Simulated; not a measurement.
## Cl on Rh(100): change of the work function

Wanted: Δφ(θ) for Cl/Rh(100), starting from the hollow site.

Program: an electronic-structure code. Level of theory: plane-wave DFT, PBE-D3(BJ), built-in PAW. Results are calculated unless marked as measured.

## 1. The structure

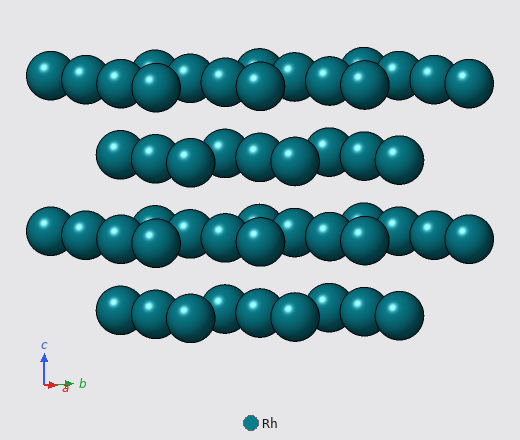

The starting structure, seen from the side, with the c axis up (rhodium blue). 3×3×1 cells are drawn. Some periodic images of atoms are drawn too.

The cell holds 4 atoms: 4 Rh. Cell: a = 2.687 Å, b = 2.687 Å, c = 23.700 Å, α = 90.0°, β = 90.0°, γ = 90.0°. Vacuum lies along c.

Coordinates:

```cif
data_structure
_symmetry_space_group_name_H-M 'P 1'
_symmetry_Int_Tables_number 1
_cell_length_a 2.6870
_cell_length_b 2.6870
_cell_length_c 23.7000
_cell_angle_alpha 90.000
_cell_angle_beta 90.000
_cell_angle_gamma 90.000
_cell_volume 171.11
loop_
_atom_site_label
_atom_site_type_symbol
_atom_site_fract_x
_atom_site_fract_y
_atom_site_fract_z
_atom_site_occupancy
Rh1 Rh 0.50000 0.50000 0.37975 1
Rh2 Rh 0.00000 0.00000 0.45992 1
Rh3 Rh 0.50000 0.50000 0.54008 1
Rh4 Rh 0.00000 0.00000 0.62025 1
```

## 2. The clean slab

The bare slab comes first, as the zero from which every change is counted. The two lowest layers are held at bulk places and the upper ones relax. The dipole correction removes the false field that a one-sided slab makes across the periodic vacuum, so each face gets a flat vacuum level of its own.

File input.yaml:

```yaml
crystal:
  lattice:
    - [2.6870057685, 0.0, 0.0]
    - [0.0, 2.6870057685, 0.0]
    - [0.0, 0.0, 23.7]
  atoms:
    - { symbol: Rh, position: [0.5, 0.5, 0.3797468354] }
    - { symbol: Rh, position: [0.0, 0.0, 0.4599156118] }
    - { symbol: Rh, position: [0.5, 0.5, 0.5400843882] }
    - { symbol: Rh, position: [0.0, 0.0, 0.6202531646] }
kpoints:
  mp_grid: { grid: [11, 11, 1] }
hamiltonian:
  xc: pbe
  dispersion: d3bj
scf:
  occupations: { method: fermi_dirac, width: 0.1 }
  convergence: { dr2_threshold: 1.0e-08 }
efield:
  axis: 3
  dipole_correction: true
  ramp_position: 0.97
  ramp_width: 0.06
relax:
  f_tol: 0.02
  max_steps: 60
  constraints: [{ sites: [0, 1] }]
output:
  write_potential: true
  write_density: true
  volumetric_format: npy
```

Run with:

```console
$ dft run input.yaml --threads 4 --pin off --max-ram 12288MiB --backend cpu --events-out ev --progress --plain --runs-dir out
```

Numbers of over 12 decimals in the logs are rounded to 6 here.

The program printed:

```text
Engine: dft, aarch64-unknown-linux-gnu
Pseudopotentials: kind: paw
Pseudopotential: Rh, paw, valence charge 17, recommended cutoff 420 eV (normal), Rh.paw
Functional definition: PBE
  parameter kappa = 0.804
  parameter beta = 0.066725
  exchange = pbe_x(kappa = kappa, mu = beta*pi^2/3)
  correlation = pbe_c(beta = beta)
Crystal: 4 atoms, lattice volume = 171.114 Å³
Basis set: ecut = 420 eV, 3379 PW (Γ), exchange–correlation on 36×36×320 points (8 copies of the dense FFT grid, shifted against one another)
Bands: 41, of which v1, the nominal top of the filled ones, is band 34 counted from 1 (33 counted from 0)
Symmetry: 8 space group operations
k-points: 21 of 121
Non-local potential: Rh, projectors of the file, l = 0: 3, l = 1: 2, l = 2: 2, l = 3: 1
PAW form: soft (Blöchl's): semilocal exchange-correlation on the pseudo side does not see the compensation charge
PAW one-centre angular grid: Rh, 590 points (default); XC on 64 Gauss nodes
Initial density: superposition of atomic densities (neutral atoms: chi_scale 0, normalization atom), corrected by the library's trained network
Initial wavefunctions: pseudopotential atomic-orbital guess
Functional: x = pbe(κ = 0.804, μ = 0.219515), c = pbe(β = 0.066725)
SCF iter   1: F=—  HF=-25611.272316 eV  |F-HF|=—  |Δ(HF+E_count)|=         —  Δρ=5.36e-3  dr2=1.89e-1  ethr=1.77e-3  p=0.000 e·Å  D=3.74e-14 V/Å  ΔV_dip=-0.00 eV  dr2_dipole=5.35e-7  V_vac-E_F(+/−)=4.75/4.75 eV  ⟨swp⟩=8.4  Hψ=4094  notcnv=0
efield: sawtooth ramp at fractional position 0.9700 (set: `efield.ramp_position`, or a place that a band, a saddle search or an elastic batch's reference lends), width 0.0600; the density the first Hamiltonian is built on has a dipole p = 0.000 e·Å; the dipole correction subtracts the counter field D = 3.74e-14 V/Å, which shifts the + side's vacuum level by -0.00 eV against the − side's; the planar-averaged density in the ramp window peaks in size at 4.1e-6 e/Å³
preconditioner: auto → LDOS  [metal: Δε(μ)=0.017 eV  Ē_g=5.319 eV  σ=0.100 eV  W_gap=0.04  n_scr=20 (ndim 8)  ℏωp=17.0 eV  f_vac=0.612  D(μ)=7.33/eV (n_scr^D=64)  β→1.0]
SCF iter   2: F=—  HF=-25611.267937 eV  |F-HF|=—  |Δ(HF+E_count)|=   4.38e-3  Δρ=4.02e-3  dr2=2.59e-2  ethr=2.77e-4  p=-0.000 e·Å  D=-7.10e-6 V/Å  ΔV_dip=0.00 eV  dr2_dipole=1.09e-5  V_vac-E_F(+/−)=5.08/5.08 eV  ⟨swp⟩=2.5  Hψ=1346  notcnv=0  defer=3
SCF iter   3: F=—  HF=-25611.265195 eV  |F-HF|=—  |Δ(HF+E_count)|=   2.74e-3  Δρ=1.22e-3  dr2=6.46e-3  ethr=3.81e-5  p=0.000 e·Å  D=5.46e-5 V/Å  ΔV_dip=-0.00 eV  dr2_dipole=4.89e-6  V_vac-E_F(+/−)=5.02/5.02 eV  ⟨swp⟩=2.2  Hψ=1457  notcnv=0  defer=3
SCF iter   4: F=—  HF=-25611.264717 eV  |F-HF|=—  |Δ(HF+E_count)|=   4.78e-4  Δρ=6.30e-4  dr2=8.42e-4  ethr=9.50e-6  p=0.000 e·Å  D=3.39e-5 V/Å  ΔV_dip=-0.00 eV  dr2_dipole=1.01e-7  V_vac-E_F(+/−)=5.04/5.04 eV  ⟨swp⟩=2.1  Hψ=1202  notcnv=0  defer=3
SCF iter   5: F=—  HF=-25611.264634 eV  |F-HF|=—  |Δ(HF+E_count)|=   8.32e-5  Δρ=1.44e-4  dr2=9.57e-5  ethr=1.24e-6  p=0.000 e·Å  D=8.08e-6 V/Å  ΔV_dip=-0.00 eV  dr2_dipole=2.71e-8  V_vac-E_F(+/−)=5.06/5.06 eV  ⟨swp⟩=1.9  Hψ=1072  notcnv=0  defer=3
SCF iter   6: F=—  HF=-25611.264459 eV  |F-HF|=—  |Δ(HF+E_count)|=   1.75e-4  Δρ=2.57e-5  dr2=1.74e-6  ethr=1.41e-7  p=0.000 e·Å  D=7.75e-6 V/Å  ΔV_dip=-0.00 eV  dr2_dipole=1.74e-9  V_vac-E_F(+/−)=5.07/5.07 eV  ⟨swp⟩=2.5  Hψ=1418  notcnv=0  defer=3
SCF iter   7: F=—  HF=-25611.264470 eV  |F-HF|=—  |Δ(HF+E_count)|=   1.16e-5  Δρ=1.18e-5  dr2=3.96e-7  ethr=2.56e-9  p=0.000 e·Å  D=1.26e-6 V/Å  ΔV_dip=-0.00 eV  dr2_dipole=3.22e-10  V_vac-E_F(+/−)=5.07/5.07 eV  ⟨swp⟩=2.7  Hψ=1640  notcnv=0  defer=3
SCF iter   8: F=—  HF=-25611.264470 eV  |F-HF|=—  |Δ(HF+E_count)|=   4.34e-8  Δρ=7.31e-6  dr2=1.16e-7  ethr=5.82e-10  p=-0.000 e·Å  D=-9.79e-9 V/Å  ΔV_dip=0.00 eV  dr2_dipole=2.85e-10  V_vac-E_F(+/−)=5.07/5.07 eV  ⟨swp⟩=2.2  Hψ=1262  notcnv=0  defer=3
SCF iter   9: F=-25611.264471 eV  HF=-25611.264471 eV  |F-HF|=8.78e-8  |Δ(HF+E_count)|=   2.78e-7  Δρ=2.17e-6  dr2=5.74e-9  ethr=1.47e-11  p=-0.000 e·Å  D=-7.25e-8 V/Å  ΔV_dip=0.00 eV  dr2_dipole=2.17e-11  V_vac-E_F(+/−)=5.07/5.07 eV  ⟨swp⟩=8.8  Hψ=6773  notcnv=0
SCF 1 converged in 9 iterations: F = -25611.264471 eV  dr2 = 5.74e-9
  greatest PAW one-centre occupation: 1.000 electrons in one spin orbital (limit 2), on the Rh atom at site 1 (counted from 0), in its partial waves of l = 0
relax step   1: F+E_penalty+E_count = -25611.26447082 eV  Δ(F+E_penalty+E_count) = +0.000e0 eV  max|allowed force component| = 3.789e-1 eV/Å  Δτ_max = 0.0000 Å  (9 SCF iters, accepted)
Initial density: handed on by an earlier stage of this run
Initial wavefunctions: those handed on with the density
iter 1 solved again at ethr=6.80e-4 eV; its pass at ethr=3.10e-3 eV (dr2=4.63e-1 eV) is discarded
SCF iter   1: F=—  HF=-25611.281354 eV  |F-HF|=—  |Δ(HF+E_count)|=         —  Δρ=6.65e-3  dr2=4.11e-1  ethr=6.80e-4  p=-0.000 e·Å  D=-1.68e-7 V/Å  ΔV_dip=0.00 eV  dr2_dipole=1.16e-1  V_vac-E_F(+/−)=5.05/5.05 eV  ⟨swp⟩=1.1  Hψ=2924  notcnv=0  defer=3
efield: sawtooth ramp at fractional position 0.9700 (set: `efield.ramp_position`, or a place that a band, a saddle search or an elastic batch's reference lends), width 0.0600; the density the first Hamiltonian is built on has a dipole p = -0.000 e·Å; the dipole correction subtracts the counter field D = -1.68e-7 V/Å, which shifts the + side's vacuum level by +0.00 eV against the − side's; the planar-averaged density in the ramp window peaks in size at 1.3e-6 e/Å³
preconditioner: auto → LDOS  [metal: Δε(μ)=0.011 eV  Ē_g=5.421 eV  σ=0.100 eV  W_gap=0.03  n_scr=20 (ndim 8)  ℏωp=17.0 eV  f_vac=0.616  D(μ)=7.42/eV (n_scr^D=64)  β→1.0]
SCF iter   2: F=—  HF=-25611.275967 eV  |F-HF|=—  |Δ(HF+E_count)|=   5.39e-3  Δρ=2.74e-3  dr2=2.74e-2  ethr=6.04e-4  p=-0.001 e·Å  D=-6.64e-4 V/Å  ΔV_dip=0.02 eV  dr2_dipole=7.43e-3  V_vac-E_F(+/−)=5.10/5.08 eV  ⟨swp⟩=1.9  Hψ=901  notcnv=0  defer=3
SCF iter   3: F=—  HF=-25611.273022 eV  |F-HF|=—  |Δ(HF+E_count)|=   2.95e-3  Δρ=1.30e-3  dr2=2.88e-3  ethr=4.04e-5  p=0.001 e·Å  D=1.08e-3 V/Å  ΔV_dip=-0.03 eV  dr2_dipole=1.28e-4  V_vac-E_F(+/−)=5.05/5.08 eV  ⟨swp⟩=2.1  Hψ=1442  notcnv=0  defer=3
SCF iter   4: F=—  HF=-25611.272573 eV  |F-HF|=—  |Δ(HF+E_count)|=   4.48e-4  Δρ=2.32e-4  dr2=1.69e-4  ethr=4.24e-6  p=0.000 e·Å  D=2.16e-4 V/Å  ΔV_dip=-0.01 eV  dr2_dipole=6.01e-7  V_vac-E_F(+/−)=5.07/5.08 eV  ⟨swp⟩=2.0  Hψ=1259  notcnv=0  defer=3
SCF iter   5: F=—  HF=-25611.272617 eV  |F-HF|=—  |Δ(HF+E_count)|=   4.38e-5  Δρ=1.22e-4  dr2=4.00e-5  ethr=2.49e-7  p=0.000 e·Å  D=5.25e-5 V/Å  ΔV_dip=-0.00 eV  dr2_dipole=3.27e-7  V_vac-E_F(+/−)=5.08/5.08 eV  ⟨swp⟩=2.2  Hψ=1303  notcnv=0  defer=3
SCF iter   6: F=—  HF=-25611.272449 eV  |F-HF|=—  |Δ(HF+E_count)|=   1.68e-4  Δρ=5.40e-5  dr2=1.11e-5  ethr=5.89e-8  p=-0.000 e·Å  D=-1.72e-5 V/Å  ΔV_dip=0.00 eV  dr2_dipole=5.34e-7  V_vac-E_F(+/−)=5.08/5.08 eV  ⟨swp⟩=2.1  Hψ=1180  notcnv=0  defer=3
SCF iter   7: F=—  HF=-25611.272453 eV  |F-HF|=—  |Δ(HF+E_count)|=   4.04e-6  Δρ=1.71e-5  dr2=7.68e-7  ethr=1.63e-8  p=-0.000 e·Å  D=-8.70e-5 V/Å  ΔV_dip=0.00 eV  dr2_dipole=2.95e-8  V_vac-E_F(+/−)=5.08/5.08 eV  ⟨swp⟩=1.5  Hψ=971  notcnv=0  defer=3
SCF iter   8: F=—  HF=-25611.272454 eV  |F-HF|=—  |Δ(HF+E_count)|=   4.24e-7  Δρ=4.34e-6  dr2=6.44e-8  ethr=1.13e-9  p=-0.000 e·Å  D=-1.10e-4 V/Å  ΔV_dip=0.00 eV  dr2_dipole=2.11e-9  V_vac-E_F(+/−)=5.08/5.08 eV  ⟨swp⟩=2.1  Hψ=1280  notcnv=0  defer=3
SCF iter   9: F=—  HF=-25611.272454 eV  |F-HF|=—  |Δ(HF+E_count)|=   5.04e-7  Δρ=1.55e-6  dr2=1.24e-8  ethr=1.47e-11  p=-0.000 e·Å  D=-1.14e-4 V/Å  ΔV_dip=0.00 eV  dr2_dipole=2.44e-10  V_vac-E_F(+/−)=5.08/5.08 eV  ⟨swp⟩=10.4  Hψ=6616  notcnv=0
SCF iter  10: F=-25611.272454 eV  HF=-25611.272454 eV  |F-HF|=2.08e-9  |Δ(HF+E_count)|=   7.18e-8  Δρ=5.58e-7  dr2=9.86e-10  ethr=1.47e-11  p=-0.000 e·Å  D=-1.15e-4 V/Å  ΔV_dip=0.00 eV  dr2_dipole=2.40e-11  V_vac-E_F(+/−)=5.08/5.08 eV  ⟨swp⟩=9.1  Hψ=5877  notcnv=0
SCF 2 converged in 10 iterations: F = -25611.272454 eV  dr2 = 9.86e-10
  greatest PAW one-centre occupation: 1.000 electrons in one spin orbital (limit 2), on the Rh atom at site 2 (counted from 0), in its partial waves of l = 0
relax step   2: F+E_penalty+E_count = -25611.27245441 eV  Δ(F+E_penalty+E_count) = -7.984e-3 eV  max|allowed force component| = 1.768e-1 eV/Å  Δτ_max = 0.0752 Å  (10 SCF iters, accepted)
SCF iter   1: F=—  HF=-25611.275980 eV  |F-HF|=—  |Δ(HF+E_count)|=         —  Δρ=2.55e-3  dr2=5.50e-2  ethr=1.03e-3  p=-0.000 e·Å  D=-1.15e-4 V/Å  ΔV_dip=0.00 eV  dr2_dipole=1.51e-2  V_vac-E_F(+/−)=5.09/5.08 eV  ⟨swp⟩=3.7  Hψ=1406  notcnv=0  defer=3
efield: sawtooth ramp at fractional position 0.9700 (set: `efield.ramp_position`, or a place that a band, a saddle search or an elastic batch's reference lends), width 0.0600; the density the first Hamiltonian is built on has a dipole p = -0.000 e·Å; the dipole correction subtracts the counter field D = -1.15e-4 V/Å, which shifts the + side's vacuum level by +0.00 eV against the − side's; the planar-averaged density in the ramp window peaks in size at 2.6e-6 e/Å³
preconditioner: auto → LDOS  [metal: Δε(μ)=0.010 eV  Ē_g=5.385 eV  σ=0.100 eV  W_gap=0.03  n_scr=20 (ndim 8)  ℏωp=17.0 eV  f_vac=0.614  D(μ)=7.37/eV (n_scr^D=64)  β→1.0]
SCF iter   2: F=—  HF=-25611.275300 eV  |F-HF|=—  |Δ(HF+E_count)|=   6.80e-4  Δρ=1.02e-3  dr2=4.43e-3  ethr=8.09e-5  p=0.000 e·Å  D=4.05e-4 V/Å  ΔV_dip=-0.01 eV  dr2_dipole=1.33e-3  V_vac-E_F(+/−)=5.07/5.08 eV  ⟨swp⟩=1.8  Hψ=1090  notcnv=0  defer=3
SCF iter   3: F=—  HF=-25611.274994 eV  |F-HF|=—  |Δ(HF+E_count)|=   3.05e-4  Δρ=6.43e-4  dr2=8.87e-4  ethr=6.51e-6  p=-0.001 e·Å  D=-5.46e-4 V/Å  ΔV_dip=0.01 eV  dr2_dipole=1.17e-4  V_vac-E_F(+/−)=5.09/5.08 eV  ⟨swp⟩=2.2  Hψ=1522  notcnv=0  defer=3
SCF iter   4: F=—  HF=-25611.274868 eV  |F-HF|=—  |Δ(HF+E_count)|=   1.27e-4  Δρ=1.81e-4  dr2=4.80e-5  ethr=1.30e-6  p=-0.000 e·Å  D=-2.00e-4 V/Å  ΔV_dip=0.00 eV  dr2_dipole=3.96e-6  V_vac-E_F(+/−)=5.08/5.08 eV  ⟨swp⟩=2.1  Hψ=1255  notcnv=0  defer=3
SCF iter   5: F=—  HF=-25611.274662 eV  |F-HF|=—  |Δ(HF+E_count)|=   2.05e-4  Δρ=5.28e-5  dr2=6.71e-6  ethr=7.05e-8  p=-0.000 e·Å  D=-9.31e-5 V/Å  ΔV_dip=0.00 eV  dr2_dipole=1.33e-9  V_vac-E_F(+/−)=5.08/5.08 eV  ⟨swp⟩=2.0  Hψ=1367  notcnv=0  defer=3
SCF iter   6: F=—  HF=-25611.274666 eV  |F-HF|=—  |Δ(HF+E_count)|=   3.49e-6  Δρ=2.13e-5  dr2=1.34e-6  ethr=9.87e-9  p=-0.000 e·Å  D=-7.94e-5 V/Å  ΔV_dip=0.00 eV  dr2_dipole=3.86e-8  V_vac-E_F(+/−)=5.08/5.08 eV  ⟨swp⟩=2.1  Hψ=1325  notcnv=0  defer=3
SCF iter   7: F=—  HF=-25611.274666 eV  |F-HF|=—  |Δ(HF+E_count)|=   4.70e-7  Δρ=5.57e-6  dr2=8.81e-8  ethr=1.97e-9  p=-0.000 e·Å  D=-5.73e-5 V/Å  ΔV_dip=0.00 eV  dr2_dipole=4.52e-11  V_vac-E_F(+/−)=5.08/5.08 eV  ⟨swp⟩=1.9  Hψ=1134  notcnv=0  defer=3
SCF iter   8: F=-25611.274667 eV  HF=-25611.274667 eV  |F-HF|=1.55e-7  |Δ(HF+E_count)|=   3.17e-7  Δρ=1.86e-6  dr2=9.20e-9  ethr=1.47e-11  p=-0.000 e·Å  D=-5.23e-5 V/Å  ΔV_dip=0.00 eV  dr2_dipole=6.66e-11  V_vac-E_F(+/−)=5.08/5.08 eV  ⟨swp⟩=10.8  Hψ=6735  notcnv=0
SCF 3 converged in 8 iterations: F = -25611.274667 eV  dr2 = 9.20e-9
relax step   3: F+E_penalty+E_count = -25611.27466678 eV  Δ(F+E_penalty+E_count) = -2.212e-3 eV  max|allowed force component| = 6.576e-3 eV/Å  Δτ_max = 0.0293 Å  (8 SCF iters, accepted)
NSCF: frozen V_eff on 21 k-points
the band table was solved once a step of the walk had ended and its energy, with any forces and stress, was formed, with the checks that follow a solve (4542 applications of the Hamiltonian). They found nothing against the state; the energy, forces and stress were not computed again (output.eigenvalues in the input reference)
WARN: The output density's exchange-correlation potential varies sharply where the density is thin. Do not read a vacuum level from v_tot or v_xc, or from such a field of the output density. On a cell that repeats whose density bears no net charge and no dipole along the vacuum's axis use v_es (v_loc + v_h of the components); under efield.dipole_correction with no amplitude use v_es + v_field, which holds any externa [...]
SCF converged after 8 iterations
Free energy (F): -25611.274667 eV
Harris-Foulkes:  -25611.274667 eV  (|F-HF|=1.55e-7)
Internal energy: -25611.033985 eV  (E = F + TS)
E sigma→0 (E₀):  -25611.154326 eV
Entropy (-TS):   -0.240681 eV (-60.170 meV/atom)
Fermi energy:    3.757921 eV
Dipole field:    D = -0.000064 V/Å  (p = -0.000061 e·Å, saw-weighted, corrected)
Work function:   Φ+ = 5.0781 eV   Φ− = 5.0766 eV
Levels:          The Fermi level and band energies are counted from a zero that moves with the ramp; work functions are not
--- Per-component energies (eV) ---
  E_band       = -1584.274247
  E_kinetic    = 2290.186646
  E_local      = -114489.928832  (includes V_loc(G=0)·N_el)
  E_nonlocal   = 1422.969186
  E_hartree    = 55694.468539
  E_xc         = -884.098446
  E_vxc        = -1109.377835  (∫ρ·V_xc dr)
  E_paw        = -14349.342502  (= ΣΔE_a)
  E_vpaw       = -1087.047533  (= ΣTr[D̂ρ^β])
  E_aug_tail   = 0.003406  (compensation charges beyond the density's cutoff)
  E_efield     = 0.000000  (sawtooth field / dipole correction)
  E_vefield    = -0.000042  (∫n·V_field dr)
  E_ewald      = 44706.526230
  E_disp       = -1.818213  (pairwise vdW)
  E_smearing   = -0.240681  (= −TS)
  E_closure    = -0.000000  (closes the sum)
  Σ components = -25611.274667   (vs F -25611.274667, Δ=0.00e0)
--- Forces (eV/Å), atoms counted from 1 ---
  atom   1  Rh     0.00000000     0.00000000     0.38654764
  atom   2  Rh     0.00000000     0.00000000    -0.38276404
  atom   3  Rh     0.00000000     0.00000000    -0.00657609
  atom   4  Rh     0.00000000     0.00000000     0.00282919
  max |Σ_I F_I| component: 3.67e-5 eV/Å
--- Band table (eV; the first three rows and the last of 21) ---
  k-point 0: bands = [... 30 lower, 2.6895, 2.9496, 3.5275, 3.6153, 3.6153, 4.2145, 4.4038, 4.5290, ... 3 higher]
  k-point 1: bands = [... 30 lower, 2.9385, 3.0837, 3.1182, 3.1251, 3.8878, 3.9155, 4.0192, 4.2861, ... 3 higher]
  k-point 2: bands = [... 30 lower, 2.6109, 2.8349, 2.8549, 2.8772, 3.7533, 3.7796, 4.1055, 4.2746, ... 3 higher]
  k-point 20: bands = [... 30 lower, 3.9938, 4.0399, 4.4617, 4.5977, 5.0381, 5.1337, 7.8593, 8.7981, ... 3 higher]
--- Relaxed structure (3 steps of the walk, 3 accepted, 0 SCFs on fresh bases) ---
  F+E_penalty+E_count = -25611.27466678 eV   max|allowed force component| = 6.576e-3 eV/Å
  atoms:
    - { symbol: Rh, position: [0.500000, 0.500000, 0.3797468354] }
    - { symbol: Rh, position: [0.0, 0.0, 0.4599156118] }
    - { symbol: Rh, position: [0.500000, 0.500000, 0.540387] }
    - { symbol: Rh, position: [0, 0.0, 0.618316] }
```

The job ended after 12 s (4 threads of Arm Neoverse V2, shared host; peak memory 0.47 GiB).

Step by step:

| step | energy less that of the first step (eV) | largest force component (eV/Å) |
| --- | --- | --- |
| 1 | 0.0000 | 0.3789 |
| 2 | -0.0080 | 0.1768 |
| 3 | -0.0102 | 0.0066 |

Forces are held to the 8 operations that the run works with; a distortion that breaks them can't arise in this run.

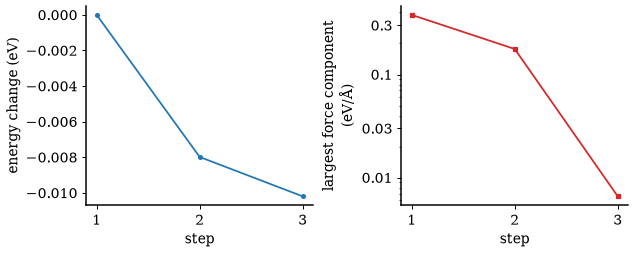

Energy and largest force along the relaxation.

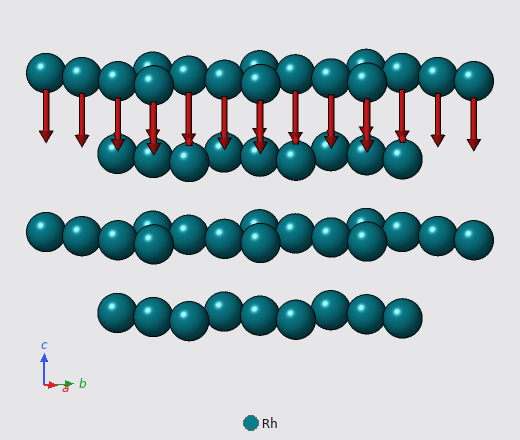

Displacements in the relaxation, exaggerated; the longest in the cell stands for 0.05 Å. 3×3×1 cells are drawn. Some periodic images of atoms are drawn too.

The atoms that moved most (Å):

| atom | dx | dy | dz | length |
| --- | --- | --- | --- | --- |
| Rh4 | 0.000 | 0.000 | -0.046 | 0.046 |
| Rh3 | 0.000 | 0.000 | 0.007 | 0.007 |

The relaxed structure:

```xyz
4
Lattice="2.6870 0.0000 0.0000 0.0000 2.6870 0.0000 0.0000 0.0000 23.7000" Properties=species:S:1:pos:R:3
Rh    1.3435    1.3435    9.0000
Rh    0.0000    0.0000   10.9000
Rh    1.3435    1.3435   12.8072
Rh    0.0000    0.0000   14.6541
```

Numbers from this step:

* energy at zero smearing: -25611.1543 eV
* work function, upper face: 5.078 eV
* dipole along the normal: -6.07e-5 e·Å

Running mean over 1.9 Å of the planar mean; the ramp of the sawtooth is left out. The electron's electrostatic potential energy less the Fermi level by z:

| z (Å) | electron's electrostatic potential energy less the Fermi level (eV) |
| --- | --- |
| 4 | 5.08 |
| 6 | 5.03 |
| 8 | -3.58 |
| 10 | -13.0 |
| 12 | -13.2 |
| 14 | -13.6 |
| 16 | 0.796 |
| 18 | 5.06 |
| 20 | 5.08 |

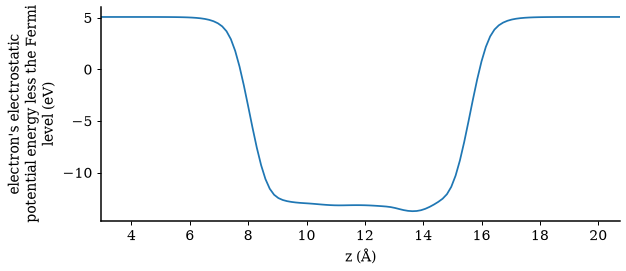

Electron's electrostatic potential energy less the Fermi level against z.

The relaxation took 3 steps and lowered the energy by 0.010 eV; the largest force on the free atoms ends at 0.0066 eV/Å.

The work function of the upper face is 5.08 eV.

(Part 1 of 5 ends here.)

[Logs are printed without paths, hosts, clocks, repeated set-up lines and the standing remarks that a program may print on its own settings, such as how far it seeks lower states.]

[Hosts, paths, dates, database ids (printed as entryN), source tags and the programs' standing remarks are cut or masked in the printed files.]

[Maps of the electrostatic potential energy from the program leave out the sawtooth potential of an applied field or a dipole correction, so their vacuum need not be flat; planar profiles and work functions include it.]
